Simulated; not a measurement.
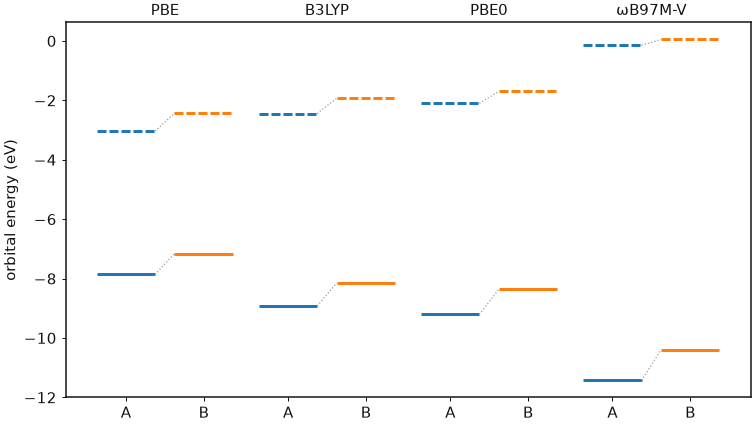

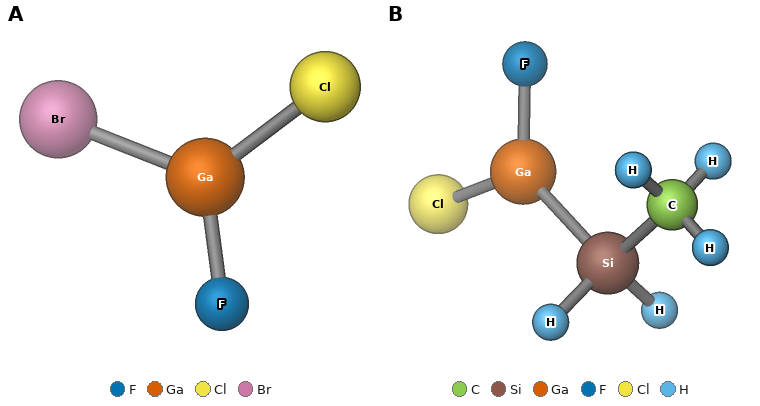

One change: A, GaBrClF (SMILES [F][Ga]([Cl])[Br]), becomes B, CH₅ClFGaSi (SMILES C[SiH2][Ga]([F])[Cl]). Br on Ga is replaced by CH₅Si (bound through Si). HOMO (solid) and LUMO (dashed) computed in def2-TZVPP at PBE0-D4/def2-TZVP geometries, both minima by their frequencies, gas phase. Empty levels above zero depend strongly on the basis.

Q: What does the change do to HOMO and LUMO?

A: PBE: the HOMO rises by 0.71 eV, the LUMO rises by 0.60 eV, and the separation goes from 4.83 to 4.72 eV. B3LYP: the HOMO rises by 0.77 eV, the LUMO rises by 0.52 eV, and the separation goes from 6.48 to 6.22 eV. PBE0: the HOMO rises by 0.85 eV, the LUMO rises by 0.40 eV, and the separation goes from 7.11 to 6.66 eV. ωB97M-V: the HOMO rises by 1.03 eV, the LUMO rises by 0.20 eV, and the separation goes from 11.29 to 10.45 eV.

Q: Do the functionals agree on the effect?

A: They agree on the direction for both levels; the HOMO shift lies between 0.71 and 1.03 eV and the LUMO shift between 0.20 and 0.60 eV, while the separations themselves differ by up to 6.5 eV between functionals.

Caveats: one conformer of each flexible molecule.
